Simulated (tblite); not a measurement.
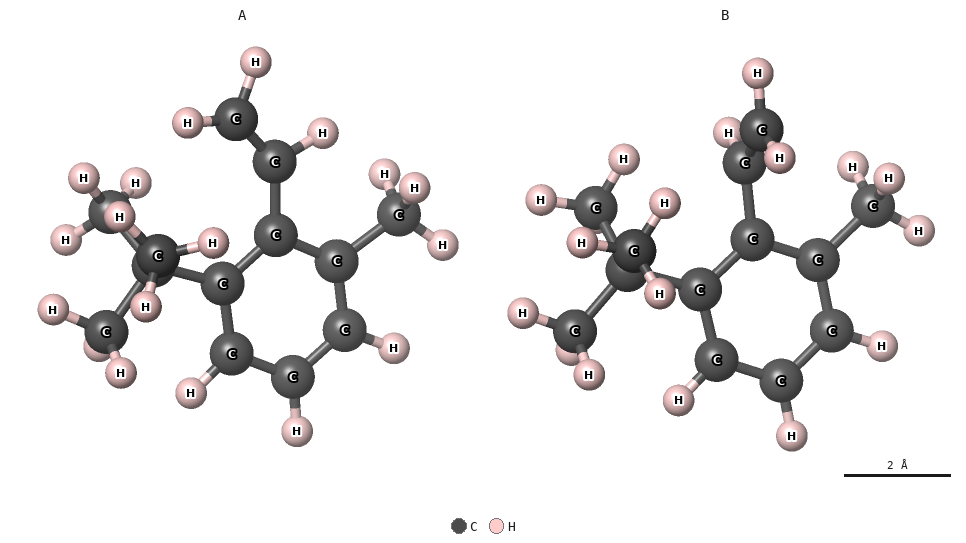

Two geometries of C$_{13}$H$_{18}$, drawn at one scale. One is the start of a relaxation, the other its converged end. The picture is a ball-and-stick view, seen at a tilt.

Method: GFN2-xTB geometry optimisation, gas phase in tblite 0.8.0. 

Which geometry has the lower energy?

Structure B is the relaxed one. An H atom moves most after the best rigid fit: 2.25 Å. By element the largest moves are H 2.25 Å, C 0.87 Å. Some distances before and after: C–H 1.144 → 1.078 Å, C–C 1.264 → 1.322 Å, C–C 1.471 → 1.529 Å, C–C 1.436 → 1.481 Å. Among the angles between lasting bonds that change: C–C–H 135.7° → 121.7°, C–C–C 138.2° → 124.3°, C–C–H 110.5° → 120.0°. Groups turn about C–C by about 80°, C–C by about 60°, C–C by about 45°. Over 157 geometry steps the energy falls by 1.666 eV.

Run time: the GFN2-xTB geometry optimisation behind this (31 atoms in its input) took 2 s of wall time on 2 threads of Intel Xeon Platinum 8488C, with a peak memory of 0.18 GiB. The host was shared with other jobs.
